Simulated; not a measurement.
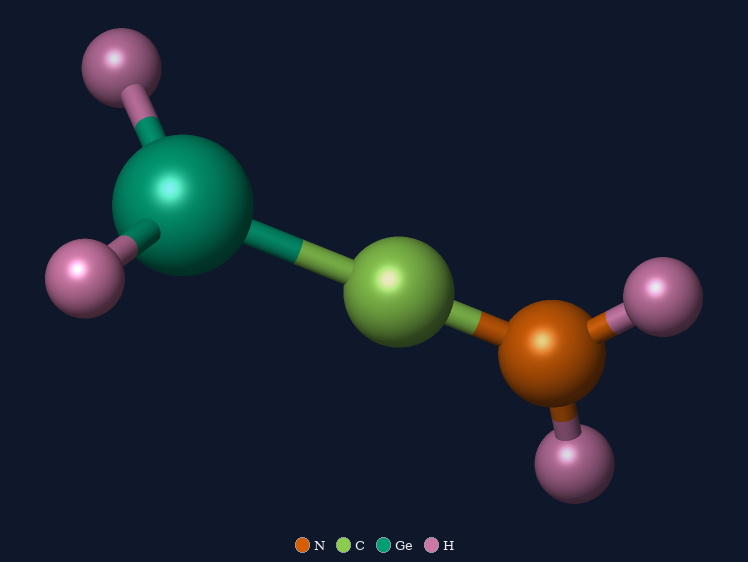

Figure made from data computed with an electronic-structure code.

Rendered structure (ball-and-stick style). Every bond is drawn as one stick, whatever its order.

The species has charge +1 and is a spin singlet.

**Give the formula.**

CH₄GeN⁺, 7 atoms: 1 carbon, 4 hydrogen, 1 germanium and 1 nitrogen.

**How many bonds of each kind are drawn?**

2 N–H, 2 Ge–H, 1 C–N, 1 C–Ge. Sticks follow a distance rule.

**Give the symmetry (Schoenflies symbol).**

C2v.

**How many sets of symmetry-equivalent atoms are there?**

5: 1 N, 1 C, 1 Ge, 2 H, 2 H.

Time and hardware: the PBE0-D4/def2-TZVP run behind this (7 atoms in its input) took 21 s of wall time on 2 threads of Arm Neoverse V2. The host was shared, so the time is rough. The program was a development build.
